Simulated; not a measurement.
**Ligand exchange: Sc(CH3)2F + InH2(OH) → Sc(CH3)2(OH) + InH2F**

Species: Sc(CH3)2F, singlet; InH2(OH), singlet; Sc(CH3)2(OH), singlet; InH2F `[F][InH2]`, singlet. The partners trade F for OH: Sc–F and In–OH bonds give way to Sc–OH and In–F.

Shapes, held fixed at every level: PBE0-D4/def2-TZVP. Flexible molecules stand in one conformer, not always the lowest. Programs: an electronic-structure code. Electronic energies: no zero-point or thermal term.

```tsv
level	kind	ΔE (kJ/mol)	less CCSD(T)/def2-TZVPP
HF/def2-SVP	Hartree–Fock	+3.1	-14.4
r2SCAN-D4/def2-TZVPP	meta-GGA	+20.4	+2.9
PBE0-D4/def2-TZVPP	global hybrid	+19.0	+1.5
MP2/def2-SVP	perturbation theory	+10.5	-7.0
MP2/def2-TZVPP	perturbation theory	+17.5	0.0
CCSD(T)/def2-SVP	coupled cluster or CI	+11.0	-6.5
CCSD/def2-SVP	coupled cluster or CI	+9.5	-8.0
CCSD(T)/def2-TZVPP	coupled cluster or CI	+17.5	0.0
```

The highest level, CCSD(T)/def2-TZVPP, gives ΔE = +17.5 kJ/mol; the levels span +3.1 to +20.4. The column of differences is taken from that level and isn't an error. No measured value is set beside it here. For atoms past krypton def2 sets carry core potentials with scalar relativity. Outer-core shells of In, Sc are correlated in most correlated rows, in sets that cover them unevenly.

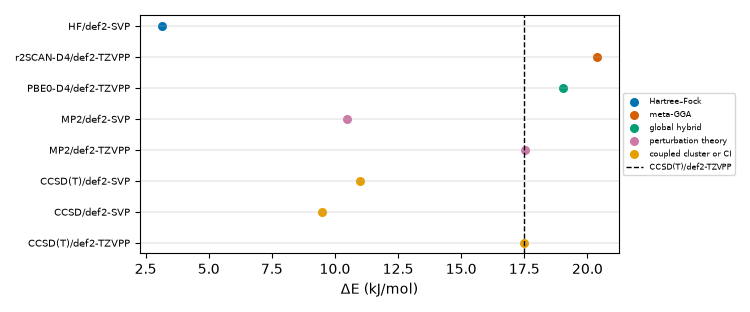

The values of the table, level by level.

Timing: 18 timed runs behind this (inputs of 4 to 11 atoms) took 0.7 s to 2.4 min of wall time each (median 3.9 s), on 2 to 4 threads of AMD EPYC 7R13 or Arm Neoverse V2 (where recorded). Some hosts were shared with other jobs. The program was a development build.
